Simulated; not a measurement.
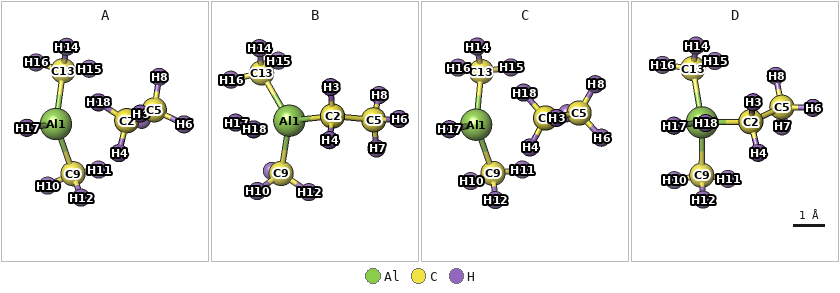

4 geometries from a converged minimum-energy path of C₄H₁₃Al, made up at the start of C$_{4}$H$_{11}$Al and H$_{2}$, shuffled. A ball-and-stick model, seen at a tilt.

These are results of RKS LDA/6-31G*, not measurements. Set-up: 5 movable images; climbing image; force threshold 0.05 eV/Å; iteration limit 60; starting path through a guess of the saddle point.

Which frame is the top of the path?

Answer. D. In order along the path, whose images run from 0 to 6: B (image 0, 0.00 eV), D (image 3, +0.63 eV), A (image 5, −0.57 eV), C (image 6, −0.60 eV). Breaking: Al1–C2 (1.97 → 2.13 at the top → 2.67 Å), H17–H18 (0.78 → 1.06 at the top → 2.74 Å). Forming: Al1–H17 (2.28 → 1.78 at the top → 1.61 Å), C2–H18 (2.70 → 1.53 at the top → 1.11 Å).

Limits of the set-up: the start holds two separate molecules, 2.2 Å apart at their closest, whose relative position is a soft coordinate and is computed without a dispersion correction.

The run took 7 min on 2 threads of Intel(R) Xeon(R) Processor @ 2.50GHz (Skylake/Cascade Lake) (shared host), peak memory 0.17 GiB.
